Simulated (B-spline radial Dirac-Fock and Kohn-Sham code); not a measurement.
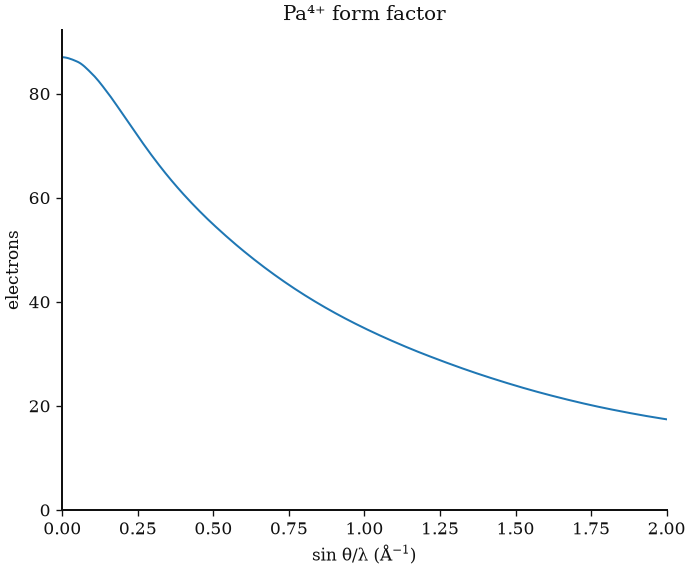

The X-ray form factor f against sin θ/λ. The figure is for protactinium in charge state +4 (Pa⁴⁺), configuration [Rn] 5f1, inside a Watson sphere of charge −4 and radius 1.8 Å that stands in for a crystal. Method: the spherical Dirac–Fock density (average of configuration) (computed with a radial B-spline solver).

Where has f fallen to half its forward value?

Near sin θ/λ = 0.75 Å⁻¹.

What is f at sin θ/λ = 1.00 Å⁻¹?

34.9 electrons.

How many electrons does the species have?

87, the value of f at zero angle.
